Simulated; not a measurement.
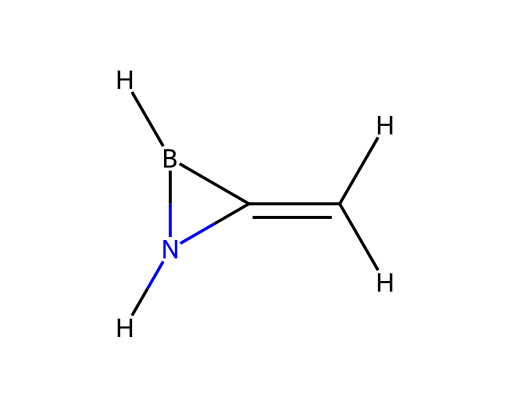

Figure made from data computed with an electronic-structure code.

A structural formula.

**Give its SMILES.**

C=C1BN1

**Give the formula, hydrogens included.**

C2H4BN.

**An optimisation with PBE0-D4/def2-TZVP gave a structure of which point group?**

Cs.

The PBE0-D4/def2-TZVP relaxation behind this (8 atoms in its input) took 14 s of wall time on 2 threads of virtual AMD Turin. The host was shared, so the time is rough. The program was a development build.
